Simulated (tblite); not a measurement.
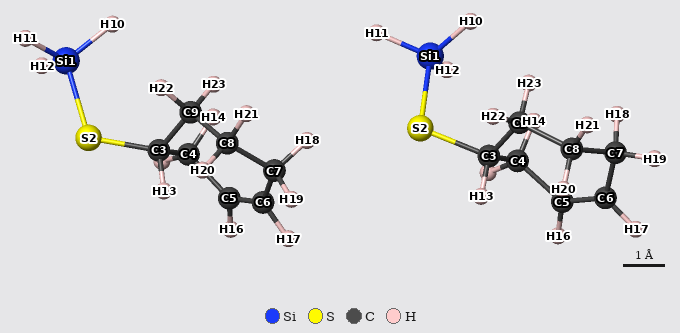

Two geometries of C7H14SSi, drawn at one scale. One is the start of a relaxation, the other its converged end. A ball-and-stick model, seen from a free direction.

These are results of tblite 0.8.0, GFN2-xTB geometry optimisation, gas phase, not measurements. 

Question: Which geometry has the lower energy?

Answer: The right one is the relaxed one. An H atom moves most after the best rigid fit: 1.63 Å. Largest moves by element: H 1.63 Å, Si 0.65 Å, C 0.60 Å, S 0.35 Å. Some distances before and after: C–S 1.771 → 1.845 Å, C–H 1.135 → 1.093 Å, C–C 1.488 → 1.528 Å, C–C 1.463 → 1.499 Å. Bond angles that change, for instance: C–C–C 135.3° → 124.2°, Si–S–C 115.6° → 105.5°, C–C–H 111.2° → 119.3°. Groups turn about S–Si by about 40°. The energy falls by 21.2 kcal/mol in 140 geometry steps.

The GFN2-xTB geometry optimisation behind this (23 atoms in its input) took 2.7 s on one thread of Arm Neoverse N1, with a peak memory of 0.18 GiB. The host was shared with other jobs, which can slow a run.
